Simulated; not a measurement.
**How well the gap of SnH5CN2Cl3 (CH(NH2)2SnCl3) can be computed**

Aim: a best estimate of the quasiparticle gap of SnH5CN2Cl3 (CH(NH2)2SnCl3), with each correction and its cost laid out.

Program: an electronic-structure code. Level of theory: density functionals, hybrids, G0W0, plane waves, PAW. Results are calculated unless marked as measured.

The structure was built from a prototype and need not be the compound's stable phase.

## (1) The structure

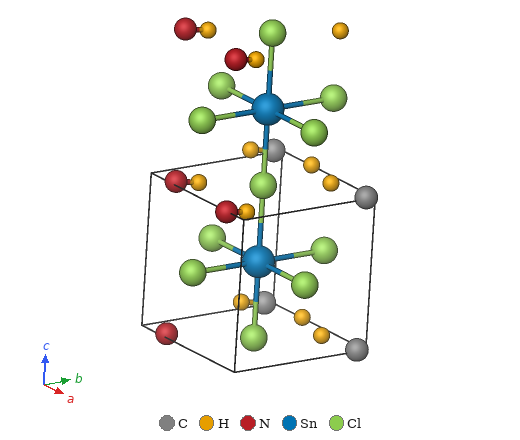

The cell as given, from a free direction (carbon grey, hydrogen orange, nitrogen red, tin blue, chlorine green). 1×1×2 cells are drawn. Bonds to atoms that aren't drawn are left out. Some periodic images of atoms are drawn too.

The start is a generated structure, not a measured one.

## (2) Relaxing the structure

A relaxation at this level of theory: leftover forces would pass straight into the levels.

This step: DFT, PBE-D3(BJ), plane waves, PAW; PAW set soft_1.

input.yaml

```yaml
crystal:
  lattice:
    - [5.679432, 0.0, 0.0]
    - [0.0, 5.679432, 0.0]
    - [0.0, 0.0, 5.679432]
  atoms:
    - { symbol: C, position: [0.0053755523, 0.9275753295, 0.0139473789] }
    - { symbol: H, position: [0.0193263903, 0.7396160654, 0.0501441479] }
    - { symbol: "N", position: [0.7941918554, 0.0147587976, 0.9879174218] }
    - { symbol: "N", position: [0.2012005284, 0.0473194914, 0.000127682] }
    - { symbol: H, position: [0.650229375, 0.9095714517, 0.0013235489] }
    - { symbol: H, position: [0.3589858574, 0.9662719703, 0.0225862434] }
    - { symbol: H, position: [0.7689844979, 0.1879404515, 0.9540088834] }
    - { symbol: H, position: [0.2005540392, 0.2224660148, 0.9669559696] }
    - { symbol: Sn, position: [0.5, 0.5, 0.5] }
    - { symbol: Cl, position: [0.5, 0.5, 0.0] }
    - { symbol: Cl, position: [0.5, 0.0, 0.5] }
    - { symbol: Cl, position: [0.0, 0.5, 0.5] }
kpoints:
  mp_grid: { grid: [4, 4, 4] }
hamiltonian:
  xc: pbe
  dispersion: d3bj
  pseudopotentials: { kind: paw, paw: { folder: soft_1 } }
scf:
  occupations: { method: fermi_dirac, width: 0.02 }
relax:
  f_tol: 0.02
  max_steps: 100
  cell: {}
```

Launch:

```bash
> dft run input.yaml --threads 2 --pin off --max-ram 92160MiB --backend cuda --events-out ev --progress --plain --runs-dir out --devices 1 --max-vram 13GiB
```

Numbers of over 12 decimals in the logs are rounded to 6 here.

The program printed:

```text
GPUs: using 1 of 1 available (devices: 1).
Engine: dft, x86_64-unknown-linux-gnu
Pseudopotentials: kind: paw
Pseudopotential: C, paw, valence charge 4, recommended cutoff 420 eV (normal), soft_1/C.paw
Pseudopotential: H, paw, valence charge 1, recommended cutoff 420 eV (normal), soft_1/H.paw
Pseudopotential: N, paw, valence charge 5, recommended cutoff 420 eV (normal), soft_1/N.paw
Pseudopotential: Sn, paw, valence charge 14, recommended cutoff 420 eV (normal), soft_1/Sn.paw
Pseudopotential: Cl, paw, valence charge 7, recommended cutoff 420 eV (normal), soft_1/Cl.paw
Functional definition: PBE
  parameter kappa = 0.804
  parameter beta = 0.066725
  exchange = pbe_x(kappa = kappa, mu = beta*pi^2/3)
  correlation = pbe_c(beta = beta)
device memory: the entry about to start is reckoned to put 1.9 GiB on a device that reports 54.4 GiB free (of which the cap on the GPU budget leaves the run 13.0 GiB)
GPU FFT provider: cuFFT
GPU libraries: cuBLAS 13.8.2, cuFFT 12.4.0, cuSOLVER 12.3.4
Crystal: 12 atoms, lattice volume = 183.195 Å³
Basis set: ecut = 420 eV, 3695 PW (Γ), exchange–correlation on 80×80×80 points (8 copies of the dense FFT grid, shifted against one another)
Bands: 39, of which v1, the nominal top of the filled ones, is band 27 counted from 1 (26 counted from 0)
Symmetry: 1 space group operations
Space group: P1 (ITA 1), of the structure as read, at distance tolerance 5.7e-5 Å
k-points: 36 of 64 (time reversal used)
Non-local potential: C, projectors of the file, l = 0: 2, l = 1: 2, l = 2: 1
Non-local potential: H, projectors of the file, l = 0: 2, l = 1: 1
Non-local potential: N, projectors of the file, l = 0: 2, l = 1: 2, l = 2: 1
Non-local potential: Sn, projectors of the file, l = 0: 2, l = 1: 2, l = 2: 2, l = 3: 1
Non-local potential: Cl, projectors of the file, l = 0: 2, l = 1: 2, l = 2: 1
PAW form: soft (Blöchl's): semilocal exchange-correlation on the pseudo side does not see the compensation charge
PAW one-centre angular grid: C, 110 points (default); XC on 64 Gauss nodes
PAW one-centre angular grid: H, 110 points (default); XC on 64 Gauss nodes
PAW one-centre angular grid: N, 110 points (default); XC on 64 Gauss nodes
PAW one-centre angular grid: Sn, 590 points (default); XC on 64 Gauss nodes
PAW one-centre angular grid: Cl, 110 points (default); XC on 64 Gauss nodes
Initial density: superposition of atomic densities (chi_scale 0.1, normalization cell), built separately for each of the 2 bonded fragments (scf.initial_density.interfragment_charge_transfer: auto; true builds it for the cell as a whole; a typed value also counts as a typed key of the start: scf.initial_density.chi_scale says what that changes, if anything)
[...]
--- Per-component energies (eV) ---
  E_band       = -409.743795
  E_kinetic    = 1038.449091
  E_local      = -3380.330422  (includes V_loc(G=0)·N_el)
  E_nonlocal   = 335.937041
  E_hartree    = 1335.048211
  E_xc         = -655.060299
  E_vxc        = -690.220950  (∫ρ·V_xc dr)
  E_paw        = -6706.121607  (= ΣΔE_a)
  E_vpaw       = -383.672385  (= ΣTr[D̂ρ^β])
  E_aug_tail   = -0.002633  (compensation charges beyond the density's cutoff)
  E_ewald      = -2335.769210
  E_disp       = -1.179610  (pairwise vdW)
  E_smearing   = -0.000000  (= −TS)
  E_closure    = 0.000000  (closes the sum)
  Σ components = -10369.029439   (vs F -10369.029439, Δ=0.00e0)
--- Forces (eV/Å), atoms counted from 1 ---
  atom   1  C      0.00354874    -0.00309106     0.00188219
  atom   2  H      0.00356247     0.00569328    -0.00263964
  atom   3  N     -0.01367166     0.00226927    -0.00909845
  atom   4  N     -0.00224371     0.00032636     0.00331823
  atom   5  H      0.00662725    -0.00152376     0.00855149
  atom   6  H     -0.00229847    -0.00026235    -0.00224820
  atom   7  H      0.00210787    -0.00298323     0.00215157
  atom   8  H      0.00040131    -0.00242749     0.00099868
  atom   9  Sn     0.00220276    -0.00220765    -0.00330924
  atom  10  Cl     0.00108335     0.00132510     0.00222862
  atom  11  Cl    -0.00008609     0.00147114    -0.00122271
  atom  12  Cl    -0.00123350     0.00141056    -0.00061274
  max |Σ_I F_I| component: 3.19e-7 eV/Å
--- Stress (GPa, compression-positive) ---
       -0.012369       0.002787       0.021980
        0.002787      -0.011591      -0.001865
        0.021981      -0.001863      -0.008646
  P = ⅓ Tr σ = -0.0109 GPa (-0.109 kbar)
--- Band table (eV; the first three rows and the last of 36) ---
  k-point 0: bands = [... 23 lower, 0.0997, 0.1720, 0.2095, 0.6221, 5.6211, 6.7098, 7.4040, 7.7683, ... 8 higher]
  k-point 1: bands = [... 23 lower, 0.0698, 0.1876, 0.2942, 0.7522, 5.6132, 6.3285, 7.1634, 7.4681, ... 8 higher]
  k-point 2: bands = [... 23 lower, 0.0936, 0.2116, 0.3781, 1.0846, 5.3501, 5.6007, 7.1382, 7.5067, ... 8 higher]
  k-point 35: bands = [... 23 lower, 0.3018, 0.4067, 0.4948, 2.2381, 4.6061, 4.8349, 5.1764, 5.5979, ... 8 higher]
--- Relaxed structure (30 steps of the walk, 28 accepted, 2 SCFs on fresh bases) ---
  F+E_penalty+E_count = -10369.02943875 eV   max|allowed force component| = 1.367e-2 eV/Å   (the final SCF, on the basis selected at the relaxed cell)
  cell:  # Å, volume = 193.4774 Å³
    - [5.749545, 0.061455, 0.544713]
    - [0.061455, 5.908820, -0.066638]
    - [0.544713, -0.066638, 5.748159]
  atoms:
    - { symbol: C, position: [-0.018906, 0.943682, 0.017888] }
    - { symbol: H, position: [-0.073778, 0.774251, 0.071231] }
    - { symbol: N, position: [0.881462, 0.039656, 0.857440] }
    - { symbol: N, position: [0.141820, 0.037851, 0.118945] }
    - { symbol: H, position: [0.761563, 0.954657, -0.218539] }
    - { symbol: H, position: [0.216483, 0.951457, 0.238520] }
    - { symbol: H, position: [0.929658, 0.195135, 0.790441] }
    - { symbol: H, position: [0.210103, 0.193133, 1.071843] }
    - { symbol: Sn, position: [0.485682, 0.491407, 0.514271] }
    - { symbol: Cl, position: [0.438658, 0.501815, -0.029336] }
    - { symbol: Cl, position: [0.496772, -0.070419, 0.503870] }
    - { symbol: Cl, position: [0.029332, 0.502896, 0.560437] }
[key lines of the parts left out:]
SCF converged after 6 iterations
Free energy (F): -10369.029439 eV
Fermi energy:    3.422082 eV
```

Elapsed: 1.7 min, on 1 × NVIDIA H100 80GB HBM3 (shared by 6 runs) with 2 threads of AMD EPYC 7R13 (Zen 3), shared host; peak memory 0.99 GiB; 2.9 min of CPU time.

Relaxation path (22 of 32):

| step | energy less that of the first step (eV) | largest force component (eV/Å) | pressure (GPa) | volume (Å³) |
| --- | --- | --- | --- | --- |
| 1 | 0.0000 | 0.8039 | 0.74 | 183.20 |
| 2 | -0.1362 | 0.5538 | 0.04 | 188.35 |
| 4 | -0.2108 | 0.4070 | -0.63 | 186.58 |
| 5 | -0.2635 | 0.4664 | -0.62 | 185.14 |
| 7 | -0.3730 | 0.8246 | -0.81 | 183.92 |
| 8 | -0.4462 | 0.4616 | -0.13 | 186.36 |
| 10 | -0.4744 | 0.2836 | -0.22 | 188.84 |
| 11 | -0.4937 | 0.1998 | -0.03 | 189.79 |
| 13 | -0.5242 | 0.1590 | -0.15 | 191.49 |
| 14 | -0.5284 | 0.4493 | -0.09 | 191.16 |
| 16 | -0.5388 | 0.1729 | 0.22 | 191.50 |
| 17 | -0.5388 | 0.3360 | -0.41 | 192.67 |
| 19 | -0.5457 | 0.0305 | 0.06 | 191.47 |
| 20 | -0.5481 | 0.1108 | -0.25 | 191.06 |
| 22 | -0.5520 | 0.0547 | -0.09 | 191.17 |
| 23 | -0.5542 | 0.1302 | -0.29 | 190.53 |
| 25 | -0.5559 | 0.0596 | -0.19 | 191.20 |
| 26 | -0.5574 | 0.0421 | 0.03 | 190.17 |
| 28* | -0.5787 | 0.0159 | 0.11 | 190.71 |
| 29 | -0.5799 | 0.0201 | -0.04 | 193.08 |
| 31 | -0.5804 | 0.0135 | -0.01 | 193.48 |
| 32* | -0.5825 | 0.0137 | -0.01 | 193.48 |

Relaxation steps marked * repeat the geometry before them on a plane-wave basis chosen anew for their cell, so energy and pressure can jump there. Other such steps can lie between the rows shown. Relaxation steps 9, 24 were tried and not accepted.

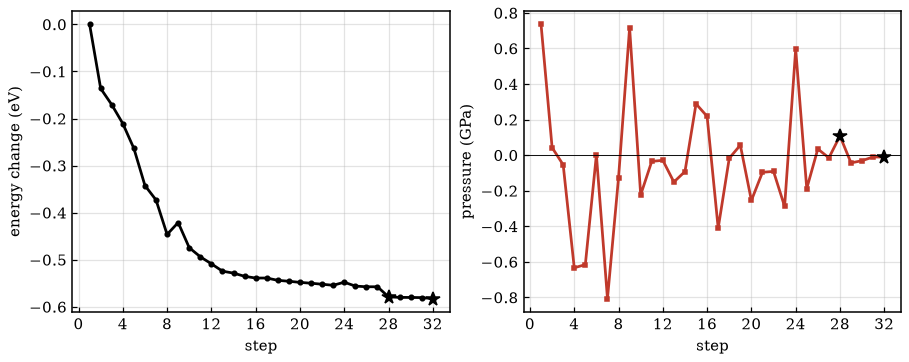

Energy and pressure along the relaxation. Stars mark steps on a basis chosen anew.

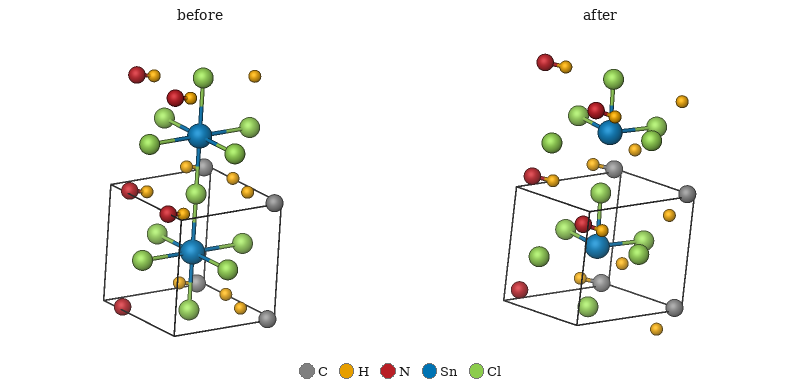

Before and after, at one scale. Bonds to atoms that aren't drawn are left out.

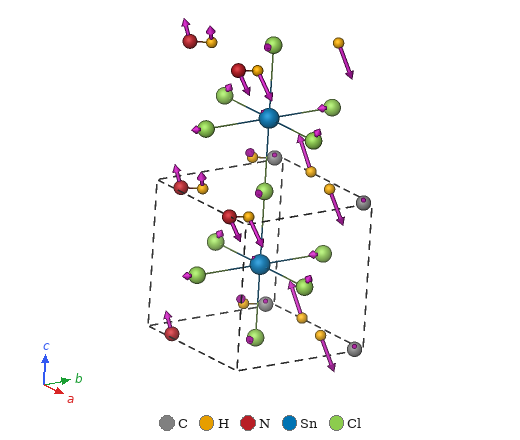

Displacements in the relaxation, scaled, measured against the changing cell; the longest in the cell stands for 1.36 Å. Bonds to atoms that aren't drawn are left out. 1×1×2 cells are drawn. Some periodic images of atoms are drawn too.

| cell as run | before | after | change |
| --- | --- | --- | --- |
| a (Å) | 5.679 | 5.776 | +1.7 % |
| b (Å) | 5.679 | 5.910 | +4.1 % |
| c (Å) | 5.679 | 5.774 | +1.7 % |
| α (°) | 90.00 | 91.25 | +1.4 % |
| β (°) | 90.00 | 79.18 | -12.0 % |
| γ (°) | 90.00 | 88.86 | -1.3 % |
| volume (Å³/atom) | 15.27 | 16.12 | +5.6 % |

The atoms that moved most (Å, as changes of fractional coordinates times the final cell):

| atom | dx | dy | dz | length |
| --- | --- | --- | --- | --- |
| H6 | -0.703 | -0.111 | 1.165 | 1.365 |
| H5 | 0.523 | 0.288 | -1.206 | 1.346 |
| H7 | 0.835 | 0.063 | -0.853 | 1.196 |
| N3 | 0.432 | 0.161 | -0.704 | 0.842 |
| N4 | -0.277 | -0.068 | 0.651 | 0.711 |
| H8 | 0.110 | -0.180 | 0.610 | 0.645 |
| H2 | -0.522 | 0.198 | 0.068 | 0.562 |
| Cl10 | -0.369 | 0.009 | -0.202 | 0.420 |

## (3) PBE bands

Levels along a band path, at the cheap level, show where the edges lie and whether the meshes to come will hold them.

This step: DFT, PBE, plane waves, PAW; PAW set soft_1.

input.yaml

```yaml
crystal:
  lattice:
    - [5.7495448321, 0.0614553157, 0.5447128158]
    - [0.0614553157, 5.9088202652, -0.0666377089]
    - [0.5447128158, -0.0666377089, 5.7481586069]
  atoms:
    - { symbol: C, position: [-0.0189059328, 0.9436820466, 0.0178882993] }
    - { symbol: H, position: [-0.0737775816, 0.7742508549, 0.0712310994] }
    - { symbol: "N", position: [0.8814618376, 0.0396557453, 0.8574399153] }
    - { symbol: "N", position: [0.1418197887, 0.0378510038, 0.1189453882] }
    - { symbol: H, position: [0.7615626863, 0.9546566502, -0.2185394962] }
    - { symbol: H, position: [0.2164826987, 0.9514571223, 0.2385203937] }
    - { symbol: H, position: [0.9296576348, 0.1951346974, 0.7904406074] }
    - { symbol: H, position: [0.2101028628, 0.1931330491, 1.0718434576] }
    - { symbol: Sn, position: [0.4856819093, 0.4914066488, 0.5142706067] }
    - { symbol: Cl, position: [0.4386582902, 0.5018149019, -0.0293362885] }
    - { symbol: Cl, position: [0.496771532, -0.070419092, 0.5038700487] }
    - { symbol: Cl, position: [0.0293323699, 0.5028959437, 0.5604372443] }
kpoints:
  mp_grid: { grid: [4, 4, 4] }
  band_path:
    path:
      - [[0.0, 0.0, 0.0], [0.5, 0.0, 0.0], [0.5, 0.5, 0.0], [0.0, 0.0, 0.0], [0.5, 0.5, 0.5], [0.5, 0.0, 0.0]]
      - [[0.5, 0.5, 0.0], [0.5, 0.5, 0.5]]
    npoints: 10
hamiltonian:
  xc: pbe
  pseudopotentials: { kind: paw, paw: { folder: soft_1 } }
scf:
  occupations: { method: fermi_dirac, width: 0.02 }
  n_extra_bands: 8
output:
  eigenvalues: true
  forces: true
  stress: true
  write_density: true
  write_potential: true
  elf: true
  volumetric_format: npy
```

The program printed:

```text
[...]
GPUs: using 1 of 1 available (devices: 1).
[...]
GPU FFT provider: cuFFT
GPU libraries: cuBLAS 13.8.2, cuFFT 12.4.0, cuSOLVER 12.3.4
Crystal: 12 atoms, lattice volume = 193.477 Å³
Basis set: ecut = 420 eV, 3783 PW (Γ), exchange–correlation on 80×80×80 points (8 copies of the dense FFT grid, shifted against one another)
Bands: 35, of which v1, the nominal top of the filled ones, is band 27 counted from 1 (26 counted from 0)
Symmetry: 1 space group operations
[...]
k-points: 36 of 64 (time reversal used)
[...]
GPU buffer pool allocated for 64000 grid points (all kernels)
[...]
SCF iter   1: F=—  HF=-10370.795600 eV  |F-HF|=—  |Δ(HF+E_count)|=         —  Δρ=7.29e-2  dr2=9.20e0  ethr=3.10e-3  ⟨swp⟩=8.6  Hψ=6509  notcnv=0
[...]
SCF iter   9: F=-10367.849829 eV  HF=-10367.849829 eV  |F-HF|=2.99e-8  |Δ(HF+E_count)|=   8.71e-7  Δρ=5.07e-6  dr2=5.19e-8  ethr=1.85e-10  ⟨swp⟩=21.1  Hψ=12930  notcnv=0
SCF 1 converged in 9 iterations: F = -10367.849829 eV  dr2 = 5.19e-8
[...]
NSCF: frozen V_eff on 62 k-points
SCF converged after 9 iterations
Free energy (F): -10367.849829 eV
[...]
Internal energy: -10367.849829 eV  (E = F + TS)
E sigma→0 (E₀):  -10367.849829 eV
Fermi energy:    3.422109 eV
[...]
--- Forces (eV/Å), atoms counted from 1 ---
  atom   1  C      0.00139930     0.00315579     0.00415332
  atom   2  H      0.00446112     0.01402558    -0.00349141
  atom   3  N     -0.01064523     0.00194846    -0.00107013
  atom   4  N     -0.01043565     0.00000254     0.00004939
  atom   5  H      0.00943327    -0.00012613     0.01015923
  atom   6  H     -0.00378920     0.00103772    -0.00495590
  atom   7  H      0.00097552    -0.00498126     0.00456911
  atom   8  H     -0.00200178    -0.00417274     0.00202394
  atom   9  Sn     0.01824503     0.00122295    -0.01959337
  atom  10  Cl     0.01688283    -0.00797558     0.02968030
  atom  11  Cl     0.00393576     0.00404175    -0.00536047
  atom  12  Cl    -0.02841170    -0.00820909    -0.01616738
  max |Σ_I F_I| component: 4.93e-5 eV/Å
--- Stress (GPa, compression-positive) ---
        0.849592      -0.017278      -0.083442
       -0.017279       0.919816       0.018579
       -0.083441       0.018581       0.853757
  P = ⅓ Tr σ = 0.8744 GPa (8.744 kbar)
--- Band table (eV; the first three rows and the last of 36) ---
  k-point 0: bands = [... 23 lower, 0.0997, 0.1720, 0.2095, 0.6221, 5.6210, 6.7099, 7.4040, 7.7683, ... 4 higher]
  k-point 1: bands = [... 23 lower, 0.0698, 0.1876, 0.2942, 0.7522, 5.6132, 6.3285, 7.1634, 7.4682, ... 4 higher]
  k-point 2: bands = [... 23 lower, 0.0936, 0.2116, 0.3781, 1.0846, 5.3501, 5.6007, 7.1383, 7.5067, ... 4 higher]
  k-point 35: bands = [... 23 lower, 0.3018, 0.4067, 0.4948, 2.2381, 4.6062, 4.8349, 5.1765, 5.5979, ... 4 higher]
```

Elapsed: 10 s, on 1 × NVIDIA H100 80GB HBM3 (shared by 6 runs) with 2 threads; peak memory 1 GiB; 14 s of CPU time.

Reading the cycles: dr2 is the Hartree energy of the density residual (eV), the measure of convergence; HF is the Harris–Foulkes estimate of the energy, which meets the free energy F at convergence.

This step gave:

```
pressure             : 0.8744 GPa
filled bands         : 27
gap                  : 2.368 eV
valence top at       : R
conduction bottom at : R
least direct gap     : 2.368 eV
```

The gap is direct, at (0.500, 0.500, 0.500).

The electronic bands at the labelled points (eV, zero at the top of the highest nominally filled band):

| point | band 24 | band 25 | band 26 | band 27 | band 28 | band 29 | band 30 | band 31 |
| --- | --- | --- | --- | --- | --- | --- | --- | --- |
| Γ | -2.14 | -2.07 | -2.03 | -1.62 | 3.38 | 4.47 | 5.17 | 5.53 |
| X | -2.15 | -2.03 | -1.86 | -1.15 | 3.11 | 3.37 | 4.91 | 5.27 |
| M | -2.17 | -1.93 | -1.77 | -0.44 | 2.75 | 2.86 | 3.40 | 4.80 |
| Γ | -2.14 | -2.07 | -2.03 | -1.62 | 3.38 | 4.47 | 5.17 | 5.53 |
| R | -1.94 | -1.83 | -1.74 | 0.00 | 2.37 | 2.60 | 2.94 | 3.36 |
| X | -2.15 | -2.03 | -1.86 | -1.15 | 3.11 | 3.37 | 4.91 | 5.27 |
| jump to M | -2.17 | -1.93 | -1.77 | -0.44 | 2.75 | 2.86 | 3.40 | 4.80 |
| R | -1.94 | -1.83 | -1.74 | 0.00 | 2.37 | 2.60 | 2.94 | 3.36 |

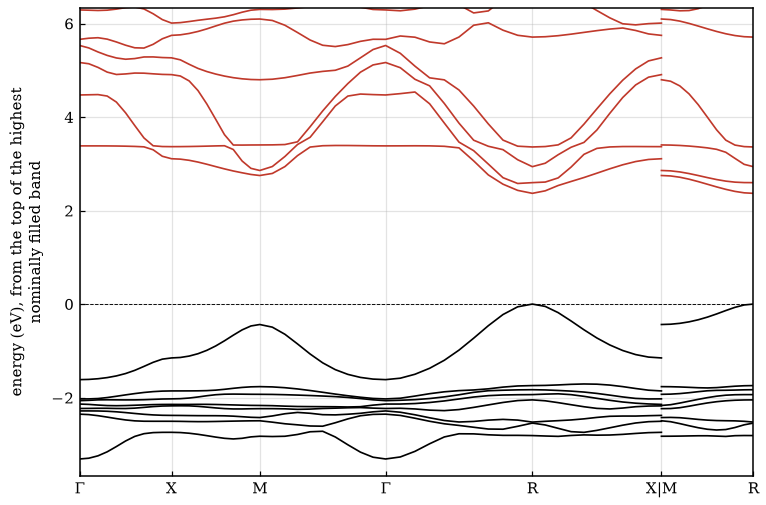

Electronic bands along the path; lines of filled and empty bands in two colours.

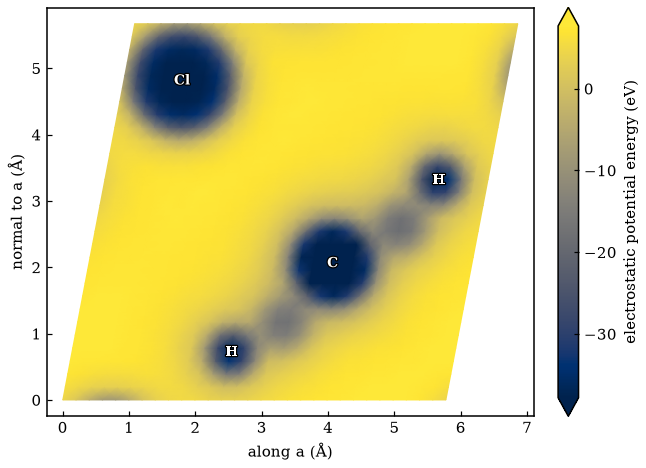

Electrostatic potential energy in the ac plane at fractional y = 0.930, with atoms of C and H and Cl within 0.2 Å of it. With pseudopotentials it is smooth inside the atoms' cores, unlike the true potential. The map starts off the cell's origin, so that atoms lie inside it.

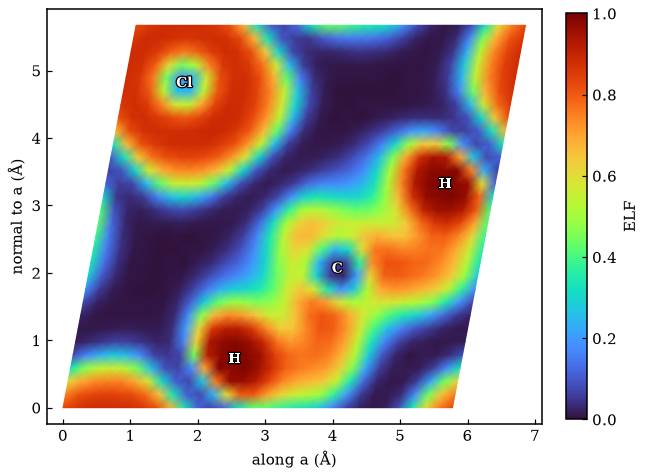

ELF in the ac plane at fractional y = 0.930, with atoms of C and H and Cl within 0.2 Å of it. It is the smooth field of the valence electrons, not physical close to the nuclei. The map starts off the cell's origin, so that atoms lie inside it.

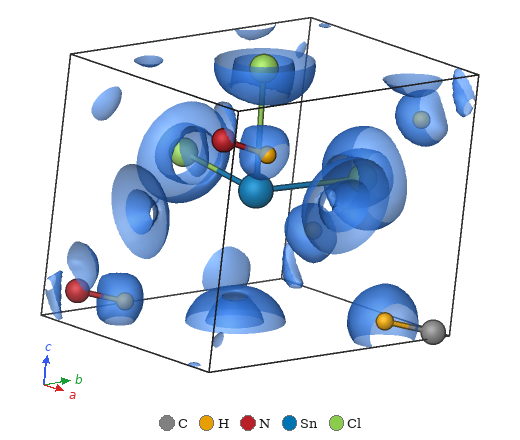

Surface of ELF = 0.85. Bonds to atoms that aren't drawn are left out.

[end of part 1 of 3]

[Paths, hosts, dates, memory and timing lines, banners, echoed tables and standing remarks are left out of the program output.]

[Logs are printed without paths, hosts, clocks, repeated set-up lines and the standing remarks that a program may print on its own settings, such as how far it seeks lower states.]

[Runs of the session that timed out or met a known fault of the program may be left out.]

[Cells called generated may have been cut or substituted from an entry of the Crystallography Open Database or the Materials Project.]

[Hosts, paths, dates, database ids (printed as entryN), source tags and the programs' standing remarks are cut or masked in the printed files.]
